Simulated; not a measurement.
## I on Ag(111): change of the work function

Aim: the work function of Ag(111) at several coverages of I (fcc site), and the dipole that each adsorbate carries.

Program: an electronic-structure code. Level of theory: plane-wave DFT, PBE, built-in PAW. Results are calculated unless marked as measured.

### 1. Set-up

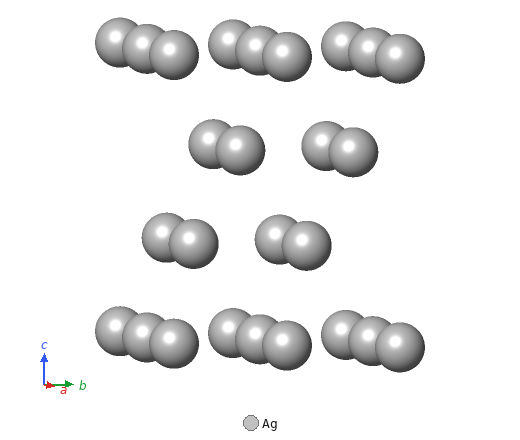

The starting structure, seen from the side, with the c axis up (silver light grey). 2×2×1 cells are drawn. Some periodic images of atoms are drawn too.

The cell holds 4 atoms: 4 Ag. Its edges and angles: a = 2.892 Å, b = 2.892 Å, c = 25.084 Å, α = 90.0°, β = 90.0°, γ = 60.0°. Vacuum lies along c.

### 2. The clean slab

The bare slab comes first, as the zero from which every change is counted. The two lowest layers are held at bulk places and the upper ones relax. The dipole correction removes the false field that a one-sided slab makes across the periodic vacuum, so each face gets a flat vacuum level of its own.

File input.yaml:

```yaml
crystal:
  lattice:
    - [2.8920667351, 0.0, 0.0]
    - [1.4460333675, 2.504603262, 0.0]
    - [0.0, 0.0, 25.084087803]
  atoms:
    - { symbol: Ag, position: [0.0, 0.0, 0.3587931947] }
    - { symbol: Ag, position: [0.3333333333, 0.3333333333, 0.4529310649] }
    - { symbol: Ag, position: [0.6666666667, 0.6666666667, 0.5470689351] }
    - { symbol: Ag, position: [0.0, 0.0, 0.6412068053] }
kpoints:
  mp_grid: { grid: [12, 12, 1] }
hamiltonian:
  xc: pbe
scf:
  occupations: { method: fermi_dirac, width: 0.1 }
  convergence: { dr2_threshold: 1.0e-08 }
efield:
  axis: 3
  dipole_correction: true
  ramp_position: 0.97
  ramp_width: 0.06
relax:
  f_tol: 0.02
  max_steps: 60
  constraints: [{ sites: [0, 1] }]
output:
  write_potential: true
  write_density: true
  volumetric_format: npy
```

Run with:

```sh
> dft run input.yaml --threads 4 --pin off --max-ram 6144MiB --backend cpu --events-out ev --progress --plain --runs-dir out
```

Numbers of over 12 decimals in the logs are rounded to 6 here.

The log of the run:

```text
Engine: dft, x86_64-unknown-linux-gnu
Pseudopotentials: kind: paw
Pseudopotential: Ag, paw, valence charge 19, recommended cutoff 420 eV (normal), Ag.paw
Functional definition: PBE
  parameter kappa = 0.804
  parameter beta = 0.066725
  exchange = pbe_x(kappa = kappa, mu = beta*pi^2/3)
  correlation = pbe_c(beta = beta)
Crystal: 4 atoms, lattice volume = 181.696 Å³
Basis set: ecut = 420 eV, 3551 PW (Γ), exchange–correlation on 40×40×360 points (8 copies of the dense FFT grid, shifted against one another)
Bands: 46, of which v1, the nominal top of the filled ones, is band 38 counted from 1 (37 counted from 0)
Symmetry: 6 space group operations
k-points: 19 of 144 (time reversal used)
Non-local potential: Ag, projectors of the file, l = 0: 3, l = 1: 2, l = 2: 2, l = 3: 1
PAW form: soft (Blöchl's): semilocal exchange-correlation on the pseudo side does not see the compensation charge
PAW one-centre angular grid: Ag, 590 points (default); XC on 64 Gauss nodes
Initial density: superposition of atomic densities (neutral atoms: chi_scale 0, normalization atom), corrected by the library's trained network
Initial wavefunctions: pseudopotential atomic-orbital guess
Functional: x = pbe(κ = 0.804, μ = 0.219515), c = pbe(β = 0.066725)
SCF iter   1: F=—  HF=-30361.536039 eV  |F-HF|=—  |Δ(HF+E_count)|=         —  Δρ=1.43e-3  dr2=2.13e-2  ethr=1.77e-3  p=0.000 e·Å  D=2.60e-13 V/Å  ΔV_dip=-0.00 eV  dr2_dipole=1.51e-9  V_vac-E_F(+/−)=4.39/4.39 eV  ⟨swp⟩=7.4  Hψ=3672  notcnv=0  defer=12
efield: sawtooth ramp at fractional position 0.9700 (set: `efield.ramp_position`, or a place that a band, a saddle search or an elastic batch's reference lends), width 0.0600; the density the first Hamiltonian is built on has a dipole p = 0.000 e·Å; the dipole correction subtracts the counter field D = 2.60e-13 V/Å, which shifts the + side's vacuum level by -0.00 eV against the − side's; the planar-averaged density in the ramp window peaks in size at 3.3e-6 e/Å³
preconditioner: auto → LDOS  [metal: Δε(μ)=0.132 eV  Ē_g=9.346 eV  σ=0.100 eV  W_gap=0.32  n_scr=18 (ndim 8)  ℏωp=18.3 eV  f_vac=0.583  D(μ)=0.82/eV (n_scr^D=6)  β→1.0]
SCF iter   2: F=—  HF=-30361.540478 eV  |F-HF|=—  |Δ(HF+E_count)|=   4.44e-3  Δρ=1.71e-3  dr2=1.09e-2  ethr=2.80e-5  p=-0.000 e·Å  D=-9.71e-6 V/Å  ΔV_dip=0.00 eV  dr2_dipole=2.74e-10  V_vac-E_F(+/−)=4.43/4.43 eV  ⟨swp⟩=2.2  Hψ=1740  notcnv=0  defer=25
SCF iter   3: F=—  HF=-30361.538901 eV  |F-HF|=—  |Δ(HF+E_count)|=   1.58e-3  Δρ=5.15e-4  dr2=3.96e-4  ethr=1.43e-5  p=-0.000 e·Å  D=-2.41e-6 V/Å  ΔV_dip=0.00 eV  dr2_dipole=6.47e-10  V_vac-E_F(+/−)=4.45/4.45 eV  ⟨swp⟩=2.0  Hψ=1312  notcnv=0  defer=25
SCF iter   4: F=—  HF=-30361.538822 eV  |F-HF|=—  |Δ(HF+E_count)|=   7.92e-5  Δρ=7.08e-5  dr2=1.22e-5  ethr=5.20e-7  p=-0.000 e·Å  D=-1.67e-6 V/Å  ΔV_dip=0.00 eV  dr2_dipole=2.17e-10  V_vac-E_F(+/−)=4.45/4.45 eV  ⟨swp⟩=3.2  Hψ=1672  notcnv=0  defer=25
SCF iter   5: F=—  HF=-30361.538823 eV  |F-HF|=—  |Δ(HF+E_count)|=   1.14e-6  Δρ=2.65e-5  dr2=1.77e-6  ethr=1.60e-8  p=-0.000 e·Å  D=-5.17e-8 V/Å  ΔV_dip=0.00 eV  dr2_dipole=1.38e-12  V_vac-E_F(+/−)=4.45/4.45 eV  ⟨swp⟩=2.6  Hψ=1527  notcnv=0  defer=25
SCF iter   6: F=—  HF=-30361.538866 eV  |F-HF|=—  |Δ(HF+E_count)|=   4.34e-5  Δρ=9.16e-6  dr2=1.38e-7  ethr=2.33e-9  p=0.000 e·Å  D=8.83e-8 V/Å  ΔV_dip=-0.00 eV  dr2_dipole=4.89e-13  V_vac-E_F(+/−)=4.46/4.46 eV  ⟨swp⟩=2.2  Hψ=1236  notcnv=0  defer=25
SCF iter   7: F=—  HF=-30361.538866 eV  |F-HF|=—  |Δ(HF+E_count)|=   3.48e-8  Δρ=3.15e-6  dr2=2.12e-8  ethr=1.82e-10  p=0.000 e·Å  D=3.41e-8 V/Å  ΔV_dip=-0.00 eV  dr2_dipole=1.92e-13  V_vac-E_F(+/−)=4.46/4.46 eV  ⟨swp⟩=2.5  Hψ=1570  notcnv=0  defer=25
SCF iter   8: F=-30361.538866 eV  HF=-30361.538866 eV  |F-HF|=2.69e-9  |Δ(HF+E_count)|=   5.26e-9  Δρ=6.68e-7  dr2=5.47e-10  ethr=1.32e-11  p=-0.000 e·Å  D=-4.59e-9 V/Å  ΔV_dip=0.00 eV  dr2_dipole=6.23e-15  V_vac-E_F(+/−)=4.46/4.46 eV  ⟨swp⟩=8.7  Hψ=5211  notcnv=0
SCF 1 converged in 8 iterations: F = -30361.538866 eV  dr2 = 5.47e-10
  greatest PAW one-centre occupation: 1.000 electrons in one spin orbital (limit 2), on the Ag atom at site 1 (counted from 0), in its partial waves of l = 0
relax step   1: F+E_penalty+E_count = -30361.53886649 eV  Δ(F+E_penalty+E_count) = +0.000e0 eV  max|allowed force component| = 1.394e-1 eV/Å  Δτ_max = 0.0000 Å  (8 SCF iters, accepted)
Initial density: handed on by an earlier stage of this run
Initial wavefunctions: those handed on with the density
iter 1 solved again at ethr=1.65e-5 eV; its pass at ethr=3.10e-3 eV (dr2=1.25e-2 eV) is discarded
SCF iter   1: F=—  HF=-30361.545673 eV  |F-HF|=—  |Δ(HF+E_count)|=         —  Δρ=2.56e-3  dr2=1.12e-2  ethr=1.65e-5  p=-0.000 e·Å  D=-2.49e-8 V/Å  ΔV_dip=0.00 eV  dr2_dipole=8.08e-5  V_vac-E_F(+/−)=4.45/4.45 eV  ⟨swp⟩=2.0  Hψ=3443  notcnv=0  defer=33
efield: sawtooth ramp at fractional position 0.9700 (set: `efield.ramp_position`, or a place that a band, a saddle search or an elastic batch's reference lends), width 0.0600; the density the first Hamiltonian is built on has a dipole p = -0.000 e·Å; the dipole correction subtracts the counter field D = -2.49e-8 V/Å, which shifts the + side's vacuum level by +0.00 eV against the − side's; the planar-averaged density in the ramp window peaks in size at 6.5e-7 e/Å³
preconditioner: auto → LDOS  [metal: Δε(μ)=0.209 eV  Ē_g=9.267 eV  σ=0.100 eV  W_gap=0.48  n_scr=18 (ndim 8)  ℏωp=18.3 eV  f_vac=0.579  D(μ)=0.92/eV (n_scr^D=6)  β→1.0]
SCF iter   2: F=—  HF=-30361.545699 eV  |F-HF|=—  |Δ(HF+E_count)|=   2.62e-5  Δρ=2.20e-3  dr2=1.62e-2  ethr=1.47e-5  p=0.001 e·Å  D=1.26e-3 V/Å  ΔV_dip=-0.03 eV  dr2_dipole=1.53e-3  V_vac-E_F(+/−)=4.40/4.43 eV  ⟨swp⟩=2.1  Hψ=1485  notcnv=0  defer=33
SCF iter   3: F=—  HF=-30361.542209 eV  |F-HF|=—  |Δ(HF+E_count)|=   3.49e-3  Δρ=4.16e-4  dr2=3.20e-4  ethr=1.47e-5  p=-0.002 e·Å  D=-1.87e-3 V/Å  ΔV_dip=0.05 eV  dr2_dipole=4.02e-5  V_vac-E_F(+/−)=4.49/4.44 eV  ⟨swp⟩=2.0  Hψ=1399  notcnv=0  defer=33
SCF iter   4: F=—  HF=-30361.542181 eV  |F-HF|=—  |Δ(HF+E_count)|=   2.77e-5  Δρ=2.30e-4  dr2=1.11e-4  ethr=4.21e-7  p=-0.001 e·Å  D=-1.01e-3 V/Å  ΔV_dip=0.03 eV  dr2_dipole=2.24e-7  V_vac-E_F(+/−)=4.47/4.44 eV  ⟨swp⟩=2.2  Hψ=1528  notcnv=0  defer=33
SCF iter   5: F=—  HF=-30361.542167 eV  |F-HF|=—  |Δ(HF+E_count)|=   1.42e-5  Δρ=3.25e-5  dr2=3.42e-6  ethr=1.46e-7  p=-0.001 e·Å  D=-1.14e-3 V/Å  ΔV_dip=0.03 eV  dr2_dipole=7.57e-7  V_vac-E_F(+/−)=4.47/4.44 eV  ⟨swp⟩=2.0  Hψ=1327  notcnv=0  defer=33
SCF iter   6: F=—  HF=-30361.542212 eV  |F-HF|=—  |Δ(HF+E_count)|=   4.50e-5  Δρ=1.26e-5  dr2=2.99e-7  ethr=4.51e-9  p=-0.001 e·Å  D=-1.17e-3 V/Å  ΔV_dip=0.03 eV  dr2_dipole=8.78e-9  V_vac-E_F(+/−)=4.47/4.44 eV  ⟨swp⟩=2.0  Hψ=1297  notcnv=0  defer=33
SCF iter   7: F=—  HF=-30361.542212 eV  |F-HF|=—  |Δ(HF+E_count)|=   9.47e-8  Δρ=3.85e-6  dr2=3.52e-8  ethr=3.94e-10  p=-0.001 e·Å  D=-1.17e-3 V/Å  ΔV_dip=0.03 eV  dr2_dipole=3.31e-12  V_vac-E_F(+/−)=4.47/4.44 eV  ⟨swp⟩=2.0  Hψ=1501  notcnv=0  defer=33
SCF iter   8: F=-30361.542212 eV  HF=-30361.542212 eV  |F-HF|=3.05e-9  |Δ(HF+E_count)|=   2.52e-8  Δρ=8.95e-7  dr2=1.21e-9  ethr=1.32e-11  p=-0.001 e·Å  D=-1.16e-3 V/Å  ΔV_dip=0.03 eV  dr2_dipole=2.60e-11  V_vac-E_F(+/−)=4.47/4.44 eV  ⟨swp⟩=9.0  Hψ=5308  notcnv=0
SCF 2 converged in 8 iterations: F = -30361.542212 eV  dr2 = 1.21e-9
relax step   2: F+E_penalty+E_count = -30361.54221218 eV  Δ(F+E_penalty+E_count) = -3.346e-3 eV  max|allowed force component| = 5.879e-2 eV/Å  Δτ_max = 0.1208 Å  (8 SCF iters, accepted)
SCF iter   1: F=—  HF=-30361.543999 eV  |F-HF|=—  |Δ(HF+E_count)|=         —  Δρ=9.71e-4  dr2=1.77e-3  ethr=2.01e-5  p=-0.001 e·Å  D=-1.16e-3 V/Å  ΔV_dip=0.03 eV  dr2_dipole=5.25e-5  V_vac-E_F(+/−)=4.48/4.45 eV  ⟨swp⟩=3.8  Hψ=2048  notcnv=0  defer=33
efield: sawtooth ramp at fractional position 0.9700 (set: `efield.ramp_position`, or a place that a band, a saddle search or an elastic batch's reference lends), width 0.0600; the density the first Hamiltonian is built on has a dipole p = -0.001 e·Å; the dipole correction subtracts the counter field D = -1.16e-3 V/Å, which shifts the + side's vacuum level by +0.03 eV against the − side's; the planar-averaged density in the ramp window peaks in size at 7.8e-7 e/Å³
preconditioner: auto → LDOS  [metal: Δε(μ)=0.206 eV  Ē_g=9.288 eV  σ=0.100 eV  W_gap=0.47  n_scr=18 (ndim 8)  ℏωp=18.3 eV  f_vac=0.581  D(μ)=0.89/eV (n_scr^D=6)  β→1.0]
SCF iter   2: F=—  HF=-30361.544032 eV  |F-HF|=—  |Δ(HF+E_count)|=   3.31e-5  Δρ=9.28e-4  dr2=2.53e-3  ethr=2.33e-6  p=-0.002 e·Å  D=-1.70e-3 V/Å  ΔV_dip=0.04 eV  dr2_dipole=3.84e-5  V_vac-E_F(+/−)=4.50/4.46 eV  ⟨swp⟩=2.7  Hψ=1897  notcnv=0  defer=33
SCF iter   3: F=—  HF=-30361.543451 eV  |F-HF|=—  |Δ(HF+E_count)|=   5.81e-4  Δρ=1.90e-4  dr2=6.10e-5  ethr=2.33e-6  p=-0.001 e·Å  D=-6.14e-4 V/Å  ΔV_dip=0.02 eV  dr2_dipole=4.88e-6  V_vac-E_F(+/−)=4.47/4.45 eV  ⟨swp⟩=2.0  Hψ=1396  notcnv=0  defer=33
SCF iter   4: F=—  HF=-30361.543434 eV  |F-HF|=—  |Δ(HF+E_count)|=   1.67e-5  Δρ=8.92e-5  dr2=1.40e-5  ethr=8.03e-8  p=-0.001 e·Å  D=-8.67e-4 V/Å  ΔV_dip=0.02 eV  dr2_dipole=8.54e-9  V_vac-E_F(+/−)=4.47/4.45 eV  ⟨swp⟩=2.5  Hψ=1546  notcnv=0  defer=33
SCF iter   5: F=—  HF=-30361.543412 eV  |F-HF|=—  |Δ(HF+E_count)|=   2.29e-5  Δρ=1.46e-5  dr2=9.74e-7  ethr=1.84e-8  p=-0.001 e·Å  D=-8.27e-4 V/Å  ΔV_dip=0.02 eV  dr2_dipole=2.55e-7  V_vac-E_F(+/−)=4.47/4.45 eV  ⟨swp⟩=2.0  Hψ=1332  notcnv=0  defer=33
SCF iter   6: F=—  HF=-30361.543462 eV  |F-HF|=—  |Δ(HF+E_count)|=   5.05e-5  Δρ=4.76e-6  dr2=6.35e-8  ethr=1.28e-9  p=-0.001 e·Å  D=-8.00e-4 V/Å  ΔV_dip=0.02 eV  dr2_dipole=9.81e-9  V_vac-E_F(+/−)=4.47/4.45 eV  ⟨swp⟩=2.0  Hψ=1200  notcnv=0  defer=33
SCF iter   7: F=—  HF=-30361.543462 eV  |F-HF|=—  |Δ(HF+E_count)|=   2.79e-8  Δρ=1.89e-6  dr2=1.05e-8  ethr=1.32e-11  p=-0.001 e·Å  D=-7.97e-4 V/Å  ΔV_dip=0.02 eV  dr2_dipole=1.82e-11  V_vac-E_F(+/−)=4.47/4.45 eV  ⟨swp⟩=9.1  Hψ=5603  notcnv=0
SCF iter   8: F=-30361.543462 eV  HF=-30361.543462 eV  |F-HF|=9.97e-10  |Δ(HF+E_count)|=   4.23e-9  Δρ=4.65e-7  dr2=2.71e-10  ethr=1.32e-11  p=-0.001 e·Å  D=-7.96e-4 V/Å  ΔV_dip=0.02 eV  dr2_dipole=8.87e-14  V_vac-E_F(+/−)=4.47/4.45 eV  ⟨swp⟩=8.2  Hψ=5047  notcnv=0
SCF 3 converged in 8 iterations: F = -30361.543462 eV  dr2 = 2.71e-10
relax step   3: F+E_penalty+E_count = -30361.54346218 eV  Δ(F+E_penalty+E_count) = -1.250e-3 eV  max|allowed force component| = 3.526e-3 eV/Å  Δτ_max = 0.0437 Å  (8 SCF iters, accepted)
NSCF: frozen V_eff on 19 k-points
the band table was solved once a step of the walk had ended and its energy, with any forces and stress, was formed, with the checks that follow a solve (4634 applications of the Hamiltonian). They found nothing against the state; the energy, forces and stress were not computed again (output.eigenvalues in the input reference)
WARN: The input density's exchange-correlation potential varies sharply where the density is thin. Do not read a vacuum level from v_tot or v_xc, or from such a field of the output density. On a cell that repeats whose density bears no net charge and no dipole along the vacuum's axis use v_es (v_loc + v_h of the components); under efield.dipole_correction with no amplitude use v_es + v_field, which holds any external [...]
SCF converged after 8 iterations
Free energy (F): -30361.543462 eV
Harris-Foulkes:  -30361.543462 eV  (|F-HF|=9.97e-10)
Internal energy: -30361.511446 eV  (E = F + TS)
E sigma→0 (E₀):  -30361.527454 eV
Entropy (-TS):   -0.032016 eV (-8.004 meV/atom)
Fermi energy:    3.774940 eV
Dipole field:    D = -0.000797 V/Å  (p = -0.000800 e·Å, saw-weighted, corrected)
Work function:   Φ+ = 4.4694 eV   Φ− = 4.4494 eV
Levels:          The Fermi level and band energies are counted from a zero that moves with the ramp; work functions are not
--- Per-component energies (eV) ---
  E_band       = -1960.547779
  E_kinetic    = 2109.099075
  E_local      = -128020.278076  (includes V_loc(G=0)·N_el)
  E_nonlocal   = 320.756909
  E_hartree    = 63107.809397
  E_xc         = -738.272181
  E_vxc        = -937.843935  (∫ρ·V_xc dr)
  E_paw        = -15609.056264  (= ΣΔE_a)
  E_vpaw       = -1647.903650  (= ΣTr[D̂ρ^β])
  E_aug_tail   = 0.001306  (compensation charges beyond the density's cutoff)
  E_efield     = 0.000000  (sawtooth field / dipole correction)
  E_vefield    = 0.001582  (∫n·V_field dr)
  E_ewald      = 48468.428387
  E_smearing   = -0.032016  (= −TS)
  E_closure    = -0.000000  (closes the sum)
  Σ components = -30361.543462   (vs F -30361.543462, Δ=0.00e0)
--- Forces (eV/Å), atoms counted from 1 ---
  atom   1  Ag    -0.00000000     0.00000000    -0.13252269
  atom   2  Ag     0.00000000    -0.00000000     0.12981890
  atom   3  Ag    -0.00000000    -0.00000000     0.00352626
  atom   4  Ag    -0.00000000     0.00000000    -0.00082120
  max |Σ_I F_I| component: 1.27e-6 eV/Å
--- Band table (eV; the first three rows and the last of 19) ---
  k-point 0: bands = [... 34 lower, 0.3804, 0.4880, 0.4880, 0.7234, 0.7234, 2.7357, 3.9494, 7.7601, ... 4 higher]
  k-point 1: bands = [... 34 lower, 0.3192, 0.4035, 0.4876, 0.7293, 1.0045, 3.0032, 4.3438, 7.8970, ... 4 higher]
  k-point 2: bands = [... 34 lower, 0.1786, 0.4121, 0.4831, 0.7430, 1.5725, 3.6517, 5.3129, 8.3086, ... 4 higher]
  k-point 18: bands = [... 34 lower, 0.6631, 0.6714, 7.1502, 7.3285, 7.3357, 8.0731, 8.0825, 8.4313, ... 4 higher]
--- Relaxed structure (3 steps of the walk, 3 accepted, 0 SCFs on fresh bases) ---
  F+E_penalty+E_count = -30361.54346218 eV   max|allowed force component| = 3.526e-3 eV/Å
  atoms:
    - { symbol: Ag, position: [0.0, 0.0, 0.3587931947] }
    - { symbol: Ag, position: [0.333333, 0.333333, 0.452931] }
    - { symbol: Ag, position: [0.666667, 0.666667, 0.548158] }
    - { symbol: Ag, position: [2.544538891699038e-18, -1.1400004350531172e-18, 0.644283] }
```

Elapsed: 4.8 s, on 4 threads of Intel Xeon 6975P-C (Granite Rapids), shared host; peak memory 0.64 GiB.

Relaxation path:

| step | energy less that of the first step (eV) | largest force component (eV/Å) |
| --- | --- | --- |
| 1 | 0.0000 | 0.1394 |
| 2 | -0.0033 | 0.0588 |
| 3 | -0.0046 | 0.0035 |

Forces are held to the 6 operations that the run works with; a distortion that breaks them can't arise in this run.

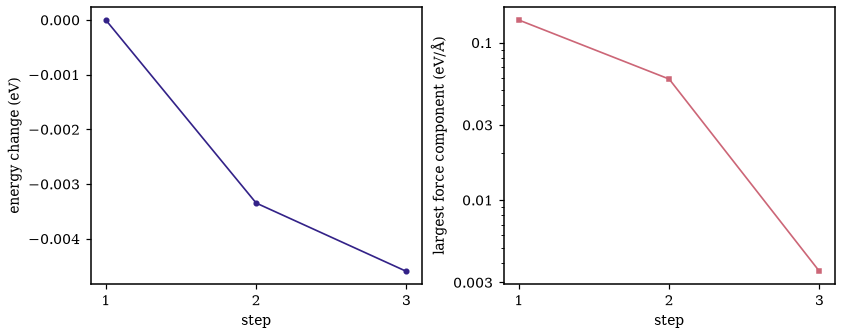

Energy and largest force along the relaxation.

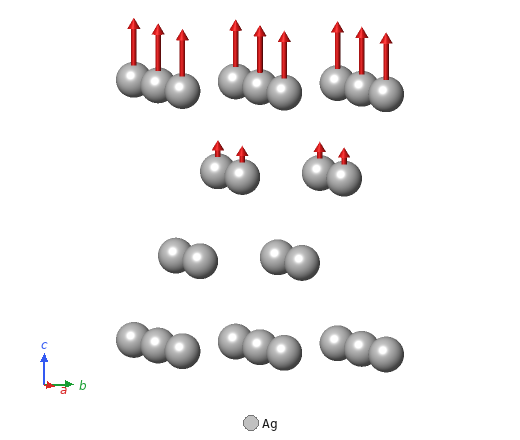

Displacements in the relaxation, exaggerated; the longest in the cell stands for 0.08 Å. 2×2×1 cells are drawn. Some periodic images of atoms are drawn too.

The atoms that moved most (Å):

| atom | dx | dy | dz | length |
| --- | --- | --- | --- | --- |
| Ag4 | 0.000 | 0.000 | 0.077 | 0.077 |
| Ag3 | 0.000 | 0.000 | 0.027 | 0.027 |

The relaxed structure:

```xyz
4
Lattice="2.8921 0.0000 0.0000 1.4460 2.5046 0.0000 0.0000 0.0000 25.0841" Properties=species:S:1:pos:R:3
Ag    0.0000    0.0000    9.0000
Ag    1.4460    0.8349   11.3614
Ag    2.8921    1.6697   13.7500
Ag    0.0000    0.0000   16.1612
```

Numbers from this step:

| Item | Value |
| --- | --- |
| energy at zero smearing | -30361.5275 eV |
| work function, upper face | 4.469 eV |
| dipole along the normal | -8.00e-4 e·Å |

Running mean over 2.361 Å of the planar mean; the ramp of the sawtooth is left out. The electron's electrostatic potential energy less the Fermi level by z:

| z (Å) | electron's electrostatic potential energy less the Fermi level (eV) |
| --- | --- |
| 4 | 4.45 |
| 5 | 4.44 |
| 6 | 4.38 |
| 7 | 3.48 |
| 8 | -2.25 |
| 9 | -5.85 |
| 10 | -6.03 |
| 11 | -6.05 |
| 12 | -5.92 |
| 13 | -5.89 |
| 14 | -5.97 |
| 15 | -5.68 |
| 16 | -5.86 |
| 17 | -3.28 |
| 18 | 2.97 |
| 19 | 4.36 |
| 20 | 4.46 |
| 21 | 4.47 |
| 22 | 4.47 |

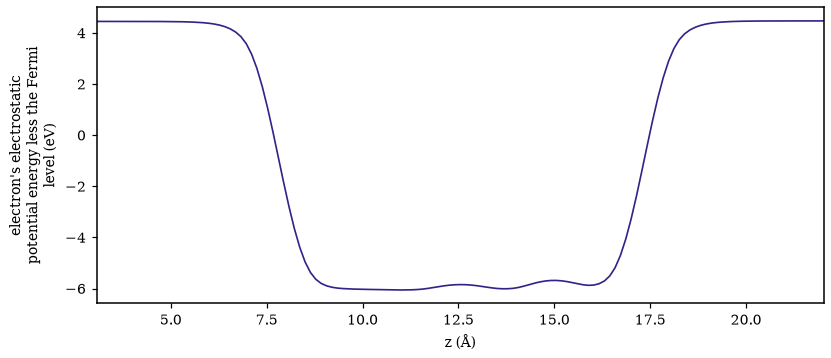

Electron's electrostatic potential energy less the Fermi level against z.

The relaxation took 3 steps and lowered the energy by 0.0046 eV; the largest force on the free atoms ends at 0.0035 eV/Å.

The work function of the upper face is 4.47 eV.

(Continued in part 2 of 3.)

[Logs are printed without paths, hosts, clocks, repeated set-up lines and the standing remarks that a program may print on its own settings, such as how far it seeks lower states.]

[Hosts, paths, dates, database ids (printed as entryN), source tags and the programs' standing remarks are cut or masked in the printed files.]

[Maps of the electrostatic potential energy from the program leave out the sawtooth potential of an applied field or a dipole correction, so their vacuum need not be flat; planar profiles and work functions include it.]
